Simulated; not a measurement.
**GaO₂: single-point calculation**

The run: single-point calculation of GaO₂ (P3₁21, 9 atoms in the cell). Method and program: DFT PBE, scalar-relativistic, plane waves, PAW, spin-polarised.

The structure was made by swapping elements on the sites of another compound; it need not be a known phase. It belongs to a series of runs on one base structure; here: quartz type (P3_121, No. 152). Figures and captions count atoms from 1; the log counts them from 0 in places.

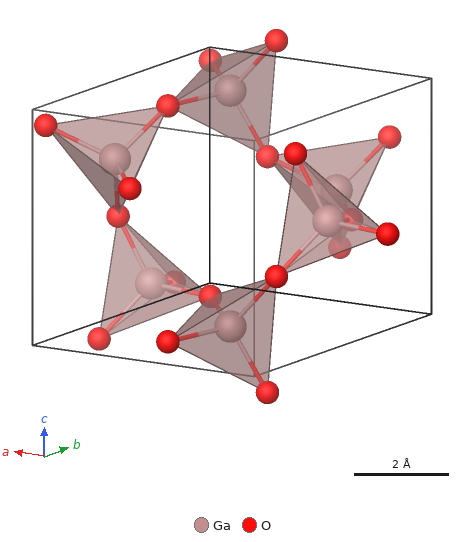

*The structure (polyhedral view of the cell of the calculation, seen at an oblique angle; polyhedra are completed across the faces of the cell).*

Input
```yaml
crystal:
  lattice:
    - [5.0425932629, 0.0, 0.0]
    - [-2.5212966315, 4.3670138666, 0.0]
    - [0.0, 0.0, 5.5475724268]
  atoms:
    - { symbol: Ga, position: [0.465, 0.0, 0.3333333333] }
    - { symbol: Ga, position: [0.0, 0.465, 0.6666666667] }
    - { symbol: Ga, position: [0.535, 0.535, 0.0] }
    - { symbol: O, position: [0.415, 0.272, 0.213], spin: 1.0 }
    - { symbol: O, position: [0.728, 0.143, 0.5463333333], spin: 1.0 }
    - { symbol: O, position: [0.857, 0.585, 0.8796666667], spin: 1.0 }
    - { symbol: O, position: [0.272, 0.415, 0.787], spin: 1.0 }
    - { symbol: O, position: [0.143, 0.728, 0.4536666667], spin: 1.0 }
    - { symbol: O, position: [0.585, 0.857, 0.1203333333], spin: 1.0 }
basis:
  ecutwfc: 420
kpoints:
  mp_grid: { grid: [6, 6, 4] }
hamiltonian:
  xc: pbe
scf:
  occupations: { method: gaussian, width: 0.1 }
  lower_state_search: "off"
output:
  forces: true
  stress: true
  eigenvalues: true
  populations: true
magnetization:
  spin_polarized: true
```

Hardware: 1 thread of Arm Neoverse V1, 24 GiB of memory available, shared host.

Launch command:
```bash
dft run input.yaml --threads 1 --pin off --max-ram 2560MiB --backend cpu --events-out ev --progress --plain --runs-dir out
```

Output
```
Engine: dft, aarch64-unknown-linux-gnu
Pseudopotentials: kind: paw
Pseudopotential: Ga, paw, valence charge 13, recommended cutoff 420 eV (normal), Ga.paw
Pseudopotential: O, paw, valence charge 6, recommended cutoff 420 eV (normal), O.paw
Functional definition: PBE
  parameter kappa = 0.804
  parameter beta = 0.06672455060314922
  exchange = pbe_x(kappa = kappa, mu = beta*pi^2/3)
  correlation = pbe_c(beta = beta)
Crystal: 9 atoms, lattice volume = 122.164 Å³
Basis set: ecut = 420 eV, 2425 PW (Γ), exchange–correlation on 72×72×80 points (8 copies of the dense FFT grid, shifted against one another)
Bands: 50, of which v1, the nominal top of the filled ones, is band 38 counted from 1 (37 counted from 0)
Symmetry: 6 space group operations
Space group: P3121 (ITA 152), of the structure as read, at distance tolerance 5.0e-5 Å
Magnetic group: BNS 152.33 (UNI 1263), of the structure as read, at distance tolerance 5.0e-5 Å
k-points: 24 of 144 (time reversal used)
Non-local potential: Ga, projectors of the file, l = 0: 2, l = 1: 2, l = 2: 3, l = 3: 1
Non-local potential: O, projectors of the file, l = 0: 2, l = 1: 2, l = 2: 1
PAW form: soft (Blöchl's): semilocal exchange-correlation on the pseudo side does not see the compensation charge
PAW one-centre angular grid: Ga, 590 points (default); XC on 64 Gauss nodes
PAW one-centre angular grid: O, 110 points (default); XC on 64 Gauss nodes
Initial density: superposition of atomic densities (chi_scale 0.1, normalization cell, long waves kept (reshape's long-wave potential 0.04 eV rms))
Starting moments: Σ|m| = 6 μB on 6 of 9 sites
Initial wavefunctions: pseudopotential atomic-orbital guess
Functional: x = pbe(κ = 0.804, μ = 0.2195149727645171), c = pbe(β = 0.06672455060314922)
SCF iter   1: F=—  HF=-14744.019394 eV  |F-HF|=—  |Δ(HF+E_count)|=         —  Δρ=6.84e-2 (↑4.64e-2 ↓6.84e-2)  dr2=8.53e0  dr2_m=1.00e0  M=3.000 μB ∫|m|=3.300 μB  β_m=0.30  ethr=3.10e-3  ⟨swp⟩=6.4  Hψ=9462  notcnv=0
preconditioner: auto → Kerker (q_TF=auto, 2.515 Å⁻¹)  [metal: Δε(μ)=0.001 eV  Ē_g=20.280 eV  σ=0.100 eV  W_gap=0.01  n_scr=28 (ndim 8)  ℏωp=29.1 eV  f_vac=0.120  D(μ)=9.60/eV (n_scr^D=108)]
spin=Collinear: Kerker preconditioning applied to the charge; magnetization (m = ρ↑ − ρ↓) channel mixes plain (no charge-response kernel on spin).
SCF iter   2: F=—  HF=-14742.444467 eV  |F-HF|=—  |Δ(HF+E_count)|=    1.57e0  Δρ=4.42e-2 (↑3.09e-2 ↓4.42e-2)  dr2=3.94e0  dr2_m=5.17e-1  M=3.000 μB ∫|m|=3.258 μB  β_m=0.30  ethr=3.10e-3  ⟨swp⟩=2.0  Hψ=4671  notcnv=0  defer=227
SCF iter   3: F=—  HF=-14741.379257 eV  |F-HF|=—  |Δ(HF+E_count)|=    1.07e0  Δρ=2.17e-2 (↑2.17e-2 ↓1.64e-2)  dr2=5.35e-1  dr2_m=2.81e-1  M=3.000 μB ∫|m|=3.227 μB  β_m=0.30  ethr=3.10e-3  ⟨swp⟩=3.0  Hψ=4795  notcnv=0  defer=227
SCF iter   4: F=—  HF=-14741.335375 eV  |F-HF|=—  |Δ(HF+E_count)|=   4.39e-2  Δρ=1.19e-2 (↑1.14e-2 ↓1.19e-2)  dr2=1.05e-1  dr2_m=1.38e-1  M=3.000 μB ∫|m|=3.201 μB  β_m=0.30  ethr=7.13e-4  ⟨swp⟩=2.1  Hψ=4377  notcnv=0  defer=232
SCF iter   5: F=—  HF=-14741.317175 eV  |F-HF|=—  |Δ(HF+E_count)|=   1.82e-2  Δρ=1.15e-2 (↑8.20e-3 ↓1.15e-2)  dr2=6.37e-2  dr2_m=7.54e-2  M=3.000 μB ∫|m|=3.181 μB  β_m=0.30  ethr=1.39e-4  ⟨swp⟩=2.0  Hψ=4359  notcnv=0  defer=231
SCF iter   6: F=—  HF=-14741.322219 eV  |F-HF|=—  |Δ(HF+E_count)|=   5.04e-3  Δρ=8.21e-3 (↑5.25e-3 ↓8.21e-3)  dr2=3.80e-2  dr2_m=4.03e-2  M=3.000 μB ∫|m|=3.171 μB  β_m=0.30  ethr=8.49e-5  ⟨swp⟩=2.0  Hψ=3169  notcnv=0  defer=231
SCF iter   7: F=—  HF=-14741.344845 eV  |F-HF|=—  |Δ(HF+E_count)|=   2.26e-2  Δρ=4.64e-3 (↑4.64e-3 ↓4.51e-3)  dr2=2.68e-3  dr2_m=2.23e-2  M=3.000 μB ∫|m|=3.159 μB  β_m=0.30  ethr=5.06e-5  ⟨swp⟩=2.0  Hψ=3281  notcnv=0  defer=231
Mixer restart at iter 7: flushing history
spin-set hold released at iteration 7 (site moments contracting): the magnetisation degrees of freedom join the quasi-Newton model from the next iteration; the mixer history was flushed
SCF iter   8: F=—  HF=-14741.351692 eV  |F-HF|=—  |Δ(HF+E_count)|=   6.85e-3  Δρ=3.44e-3 (↑3.44e-3 ↓3.32e-3)  dr2=1.99e-3  dr2_m=1.20e-2  M=3.000 μB ∫|m|=3.153 μB  β_m=0.65  ethr=3.58e-6  ⟨swp⟩=1.7  Hψ=3025  notcnv=0  defer=231
SCF iter   9: F=—  HF=-14741.361318 eV  |F-HF|=—  |Δ(HF+E_count)|=   9.63e-3  Δρ=4.07e-4 (↑2.05e-4 ↓4.07e-4)  dr2=4.55e-4  dr2_m=4.87e-5  M=3.000 μB ∫|m|=3.135 μB  β_m=0.82  ethr=2.65e-6  ⟨swp⟩=2.0  Hψ=4248  notcnv=0  defer=231
SCF iter  10: F=—  HF=-14741.361725 eV  |F-HF|=—  |Δ(HF+E_count)|=   4.07e-4  Δρ=2.04e-4 (↑1.58e-4 ↓2.04e-4)  dr2=2.18e-4  dr2_m=4.89e-6  M=3.000 μB ∫|m|=3.133 μB  β_m=0.76  ethr=6.07e-7  ⟨swp⟩=2.0  Hψ=3765  notcnv=0  defer=231
SCF iter  11: F=—  HF=-14741.361770 eV  |F-HF|=—  |Δ(HF+E_count)|=   4.52e-5  Δρ=1.26e-4 (↑7.92e-5 ↓1.26e-4)  dr2=6.40e-5  dr2_m=1.51e-6  M=3.000 μB ∫|m|=3.133 μB  β_m=0.88  ethr=2.91e-7  ⟨swp⟩=2.0  Hψ=3668  notcnv=0  defer=231
SCF iter  12: F=—  HF=-14741.361789 eV  |F-HF|=—  |Δ(HF+E_count)|=   1.82e-5  Δρ=4.91e-5 (↑4.23e-5 ↓4.91e-5)  dr2=1.95e-5  dr2_m=5.70e-7  M=3.000 μB ∫|m|=3.133 μB  β_m=0.94  ethr=8.54e-8  ⟨swp⟩=2.3  Hψ=4000  notcnv=0  defer=234
SCF iter  13: F=—  HF=-14741.361795 eV  |F-HF|=—  |Δ(HF+E_count)|=   5.86e-6  Δρ=3.72e-5 (↑2.63e-5 ↓3.72e-5)  dr2=3.59e-6  dr2_m=1.86e-7  M=3.000 μB ∫|m|=3.133 μB  β_m=0.87  ethr=2.60e-8  ⟨swp⟩=2.0  Hψ=3699  notcnv=0  defer=234
SCF iter  14: F=—  HF=-14741.361794 eV  |F-HF|=—  |Δ(HF+E_count)|=   3.78e-7  Δρ=1.06e-5 (↑7.29e-6 ↓1.06e-5)  dr2=4.30e-7  dr2_m=2.56e-8  M=3.000 μB ∫|m|=3.133 μB  β_m=0.93  ethr=4.78e-9  ⟨swp⟩=2.1  Hψ=3725  notcnv=0  defer=234
SCF iter  15: F=-14741.361794 eV  HF=-14741.361794 eV  |F-HF|=7.12e-8  |Δ(HF+E_count)|=   2.33e-7  Δρ=2.59e-6 (↑2.21e-6 ↓2.59e-6)  dr2=5.06e-8  dr2_m=5.12e-10  M=3.000 μB ∫|m|=3.133 μB  ethr=1.33e-10  ⟨swp⟩=10.6  Hψ=10516  notcnv=0
SCF 1 converged in 15 iterations: F = -14741.361794 eV  dr2 = 5.06e-8
  greatest PAW one-centre occupation: 0.997 electrons in one spin orbital (limit 2), on the Ga atom at site 1 (counted from 0), in its partial waves of l = 2
```

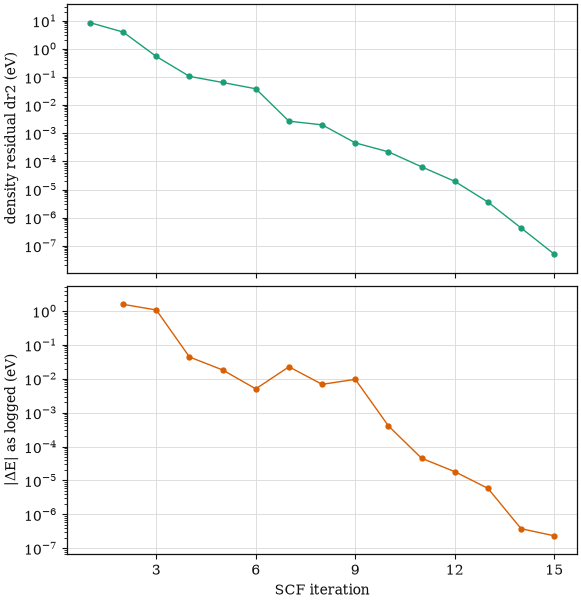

*Convergence of the self-consistent field: density residual dr2 and size of the energy change against the SCF iteration.*

The residual falls at every step.

```
SCF converged after 15 iterations
Magnetization: 3.0000 μB (39.0000 up, 36.0000 down)
Absolute magnetization: 3.1468 μB (∫|ρ↑−ρ↓|, with the PAW one-centre terms)
Spin contamination: 0.0074 ħ² per cell (⟨S²⟩ above its minimum at these occupations)
Per-site moments (μB) at R_I (Å): [(0.046263314561791946, 0.6801533438333384), (0.046263314561791974, 0.6801533438333383), (0.04626331456179186, 0.6801533438333384), (0.3802661893796057, 0.6801533438333384), (0.38026618937960555, 0.6801533438333385), (0.3802661893796052, 0.6801533438333383), (0.3802661893796056, 0.6801533438333384), (0.38026618937960494, 0.6801533438333386), (0.3802661893796052, 0.6801533438333384)]
Free energy (F): -14741.361794 eV
Harris-Foulkes:  -14741.361794 eV  (|F-HF|=7.12e-8)
Internal energy: -14741.313421 eV  (E = F + TS)
E sigma→0 (E₀):  -14741.337608 eV
Entropy (-TS):   -0.048373 eV (-5.375 meV/atom)
Fermi energy:    3.122144 eV
--- Per-component energies (eV) ---
  E_band       = -416.611659
  E_kinetic    = 1423.275152
  E_local      = -10209.238611  (includes V_loc(G=0)·N_el)
  E_nonlocal   = 1592.350826
  E_hartree    = 4492.761626
  E_xc         = -650.998457
  E_vxc        = -740.539104  (∫ρ·V_xc dr)
  E_paw        = -6930.720925  (= ΣΔE_a)
  E_vpaw       = -1468.003877  (= ΣTr[D̂ρ^β])
  E_aug_tail   = 0.015203  (compensation charges beyond the density's cutoff)
  E_ewald      = -4458.758235
  E_smearing   = -0.048373  (= −TS)
  E_closure    = 0.000000  (closes the sum)
  Σ components = -14741.361794   (vs F -14741.361794, Δ=0.00e0)
--- Forces (eV/Å), atoms counted from 1 ---
  atom   1  Ga    -0.65200080    -0.00000000    -0.00000000
  atom   2  Ga     0.32600040    -0.56464925     0.00000000
  atom   3  Ga     0.32600040     0.56464925     0.00000000
  atom   4  O     -3.04098233    -0.05070816     2.06663655
  atom   5  O      1.56440572    -2.60821387     2.06663655
  atom   6  O      1.47657661     2.65892203     2.06663655
  atom   7  O      1.47657661    -2.65892203    -2.06663655
  atom   8  O     -3.04098233     0.05070816    -2.06663655
  atom   9  O      1.56440572     2.60821387    -2.06663655
  max |Σ_I F_I| component: 8.88e-16 eV/Å
--- Stress (GPa, compression-positive) ---
       53.233892      -0.000000       0.000000
       -0.000000      53.233892      -0.000000
        0.000000      -0.000000      54.158622
  P = ⅓ Tr σ = 53.5421 GPa (535.421 kbar)
--- Band table (eV; the first three rows and the last of 48) ---
  k-point 0 ↑: bands = ["-16.1405", "-15.3242", "-15.3242", "-15.0856", "-15.0856", "-15.0700", "-9.5707", "-9.5707", "-9.5298", "-9.4221", "-8.9602", "-8.9125", "-8.9125", "-8.7458", "-8.7458", "-8.6055", "-8.4897", "-8.4897", "-7.7308", "-7.7308", "-7.6891", "-3.5676", "-3.5676", "-1.2263", "-0.9046", "-0.9046", "-0.5341", "0.6775", "0.9755", "0.9755", "1.0645", "1.8405", "1.8405", "2.0573", "2.2309", "2.2309", "2.7536", "2.8495", "2.8495", "8.6674", "13.2790", "13.2790", "13.8345", "13.8345", "15.3273", "15.3460", "16.0250", "16.3330", "16.3330", "16.6553"]
  k-point 1 ↑: bands = ["-16.0635", "-15.5823", "-15.1483", "-15.0889", "-15.0767", "-15.0742", "-9.5792", "-9.5447", "-9.4831", "-9.4458", "-9.0530", "-8.9577", "-8.9379", "-8.8119", "-8.7449", "-8.6720", "-8.6320", "-7.9643", "-7.8219", "-7.6588", "-7.6422", "-4.5784", "-2.4943", "-1.3732", "-1.2484", "-0.8512", "-0.3916", "0.8131", "0.9879", "1.1529", "1.2772", "1.7281", "1.8410", "2.1054", "2.2201", "2.3115", "2.4301", "2.7130", "2.7455", "9.2148", "11.9974", "13.4632", "14.0733", "14.4830", "15.0419", "15.6196", "15.6882", "16.0084", "16.3151", "16.7308"]
  k-point 2 ↑: bands = ["-15.8560", "-15.8560", "-15.0869", "-15.0832", "-15.0832", "-15.0721", "-9.5802", "-9.4979", "-9.4979", "-9.3293", "-9.3293", "-8.9764", "-8.8763", "-8.8763", "-8.6990", "-8.6990", "-8.6486", "-7.8601", "-7.6564", "-7.6182", "-7.6182", "-5.0523", "-1.7285", "-1.7285", "-1.2467", "-1.2467", "-0.0535", "0.9677", "1.0010", "1.0010", "1.7102", "1.7102", "2.0159", "2.0159", "2.0882", "2.1796", "2.4358", "2.4358", "2.6133", "10.4957", "10.4957", "13.3813", "14.7263", "14.7263", "14.8910", "15.3793", "15.3793", "16.1022", "16.3499", "16.3499"]
  k-point 23 ↓: bands = ["-15.1394", "-14.8312", "-14.8312", "-14.4739", "-14.4534", "-14.4534", "-9.4157", "-9.4157", "-9.4047", "-9.1382", "-8.8218", "-8.8218", "-8.7917", "-8.7378", "-8.7378", "-8.6326", "-8.6171", "-8.6171", "-7.6661", "-7.6468", "-7.6468", "-2.5372", "-2.5372", "-1.4454", "-0.1158", "-0.1158", "-0.0908", "1.1688", "1.6398", "1.6398", "2.4015", "2.4015", "2.5558", "2.8171", "2.9166", "2.9166", "3.1714", "3.1714", "3.2477", "12.7114", "12.9766", "12.9766", "13.3877", "13.3877", "13.4386", "15.8186", "15.8186", "16.2773", "16.5989", "16.8412"]
--- Löwdin populations: 9 sites ---
  site symbol       q [e]    m [muB]
     0     Ga     11.8122    -0.0142
     1     Ga     11.8122    -0.0142
     2     Ga     11.8122    -0.0142
     3      O      6.5383     0.5078
     4      O      6.5383     0.5078
     5      O      6.5383     0.5078
     6      O      6.5383     0.5078
     7      O      6.5383     0.5078
     8      O      6.5383     0.5078
  spilling = 0.004452 (of n_electrons = 75.000000)
```

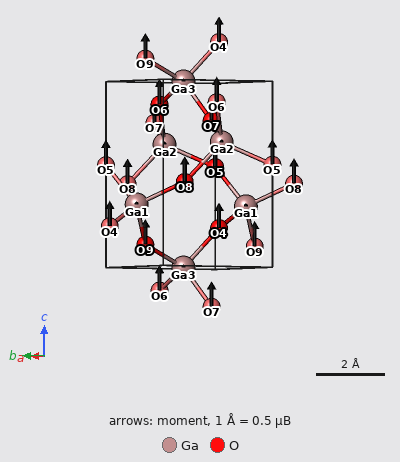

*Magnetic moments of the sites as black arrows (ball-and-stick view of the cell of the calculation, seen at an oblique angle; neighbours outside the cell are drawn fainter; atoms are numbered from 1 in the order of the input); small moments hardly show. The run is collinear, so the axis drawn is arbitrary.*

Site moments: all 6 O atoms (0.38 μB). They are counted near the atoms and needn't add up to the moment of the cell.

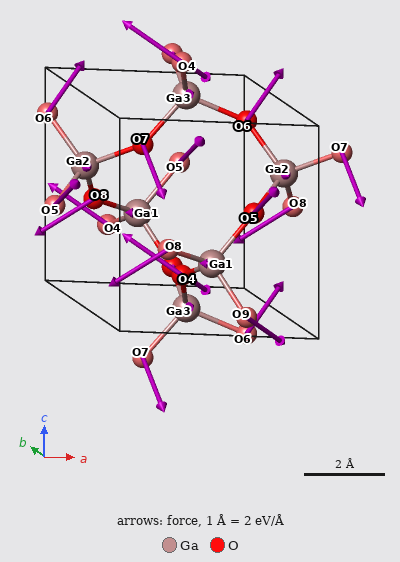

*Forces on the atoms as pink arrows (ball-and-stick view of the cell of the calculation, seen slightly off an axis; neighbours outside the cell are drawn fainter; atoms are numbered from 1 in the order of the input).*

The largest act on all 6 O atoms (3.68 eV/Å). The geometry is not a stationary point of this energy.

Key numbers

- outcome: converged
- space group (tolerance 0.01 Å): P3₁21 (152)
- electrons treated: 75
- free energy: −14741.3618 eV
- Fermi energy: 3.122 eV
- gap on the k-point mesh: none (metallic)
- net moment of the cell: 3.00 μB
- integrated absolute moment: 3.15 μB
- pressure: 53.54 GPa
- largest force (length of the vector): 3.677 eV/Å
- wall time: 52 s
- peak memory: 0.46 GiB

Notes

The cell is under a pressure of 54 GPa at this level, so it is not at its equilibrium volume.
